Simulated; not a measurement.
# Calculations on CH9PSn

## 1. Relaxation

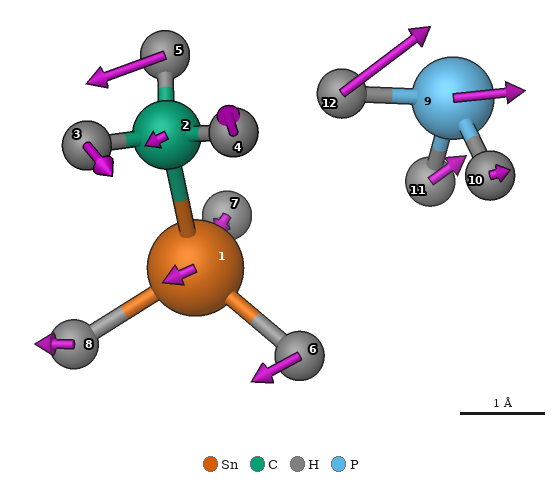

A relaxation of CH$_{9}$PSn. The starting structure is drawn; purple arrows show the displacements, at their true length. The two geometries are superimposed by the best rigid fit.

The picture is a ball-and-stick view, seen from a free direction.

The run was meant to prepare an end point of a later path (reaction) calculation, from a guessed geometry; whether the relaxed structure still is that end point isn't judged here.

All numbers below come from RKS BHLYP/def2-SVP. (no spin polarisation; force threshold 0.03 eV/Å; at most 50 steps)

**Atoms of which element are displaced furthest, and by how much?**

Hydrogen: up to 1.34 Å, against 0.88 Å for phosphorus.

**What did the optimiser do to the structure, and how much energy did it gain?**

After 18 accepted moves (22 points after the start) the energy has fallen by 6.24 kcal/mol. Largest force component: 0.43 eV/Å at the start, 0.021 eV/Å at the end. The line search rejected the trial steps at points 4, 10, 13, 14 of the run, counted from 0. The forces were under the threshold at step 15 (counted from 0), but the run went on from there. H12 moves most after the best rigid fit: 1.34 Å. Largest moves by element: H 1.34 Å, P 0.88 Å, Sn 0.45 Å, C 0.30 Å. Some distances before and after: Sn1–H8 1.716 → 1.710 Å, P9–H11 1.412 → 1.417 Å, Sn1–H6 1.705 → 1.709 Å. Among the angles between lasting bonds that change: C2–Sn1–H8 107.6° → 110.2°. Among other motions, groups turn about Sn1–C2 by about 50°.

## 2. Relaxation

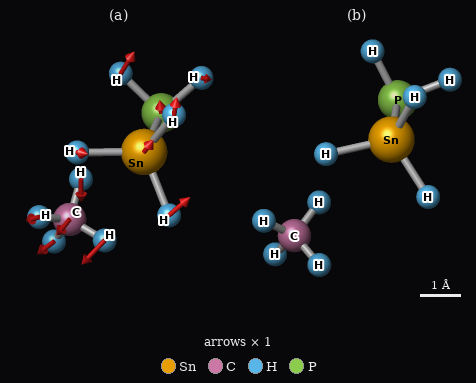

The structure of CH$_{9}$PSn before (left) and after (right) a relaxation, at one scale. The red arrows give the displacements, at their true length.

The picture is a ball-and-stick view, seen from a free direction.

The run was meant to prepare an end point of a later path (reaction) calculation, from a guessed geometry; whether the relaxed structure still is that end point isn't judged here.

Level of theory: RKS BHLYP/def2-SVP. Set-up: no spin polarisation; force threshold 0.03 eV/Å; at most 50 steps.

What changed between the two?

The energy falls by 18.1 kJ/mol in 12 accepted moves (15 points after the start). The largest force component goes from 0.57 to 0.013 eV/Å. The line search rejected the trial steps at points 8, 10, 14 of the run, counted from 0. The forces were under the threshold at step 12 (counted from 0), but the run went on from there. The largest move after the best rigid fit is that of an H atom, 0.87 Å. Largest moves by element: H 0.87 Å, C 0.62 Å, Sn 0.48 Å, P 0.38 Å. Near-neighbour distances that change, for instance: P–Sn 2.478 → 2.528 Å, C–H 1.100 → 1.092 Å, H–Sn 1.702 → 1.706 Å. Among the angles between lasting bonds that change: H–Sn–P 110.2° → 108.2°. Among other motions, groups turn about P–Sn by about 30°.

Limits of the set-up: the start holds two separate molecules, 2.6 Å apart at their closest, whose relative position is a soft coordinate and is computed without a dispersion correction.

## 3. Path

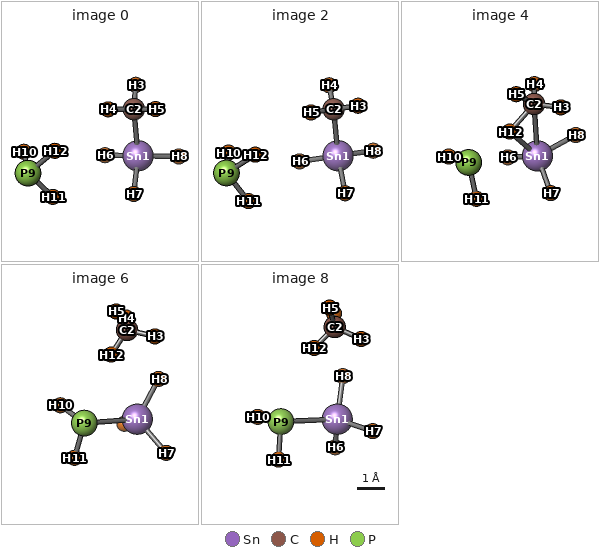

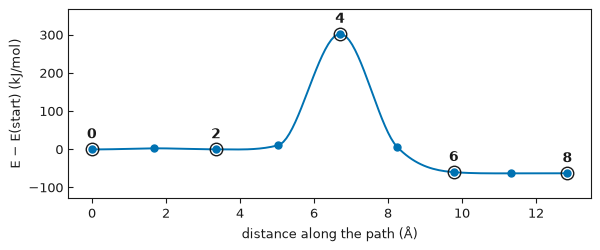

NEB run on CH₉PSn, made up at the start of CH$_{6}$Sn and PH$_{3}$. Images are numbered from 0 (start) to 8 (end). The picture is a ball-and-stick view, seen at a tilt.

These are results of RKS BHLYP/def2-SVP, not measurements. Run with 7 movable images; climbing image; force threshold 0.05 eV/Å; iteration limit 60; starting path through a guess of the saddle point.

**Read off the barrier and say what moves.**

Forward barrier 302.6 kJ/mol, backward barrier 365.4 kJ/mol, with image 4 at the top; the reaction energy is −62.8 kJ/mol. The path has more than one stage, and so few images may leave a stage unresolved. Breaking: P9–H12 (1.42 → 1.94 at the top → 3.34 Å), Sn1–C2 (2.15 → 2.42 at the top → 4.45 Å). Forming: C2–H12 (3.85 → 1.37 at the top → 1.09 Å), Sn1–P9 (4.92 → 3.12 at the top → 2.53 Å). The band converged in 31 iterations. The largest component of the band force went from 23 to 0.024 eV/Å. The climbing image converged on the top of the path. Its vibrational analysis gives one imaginary mode (1809i cm⁻¹), as a transition state must have.

Limits of the set-up: the start holds two separate molecules, 2.9 Å apart at their closest, whose relative position is a soft coordinate and is computed without a dispersion correction.

Cost: 10 min on 2 threads of Arm Neoverse V1, on a shared host, peak memory 0.22 GiB.
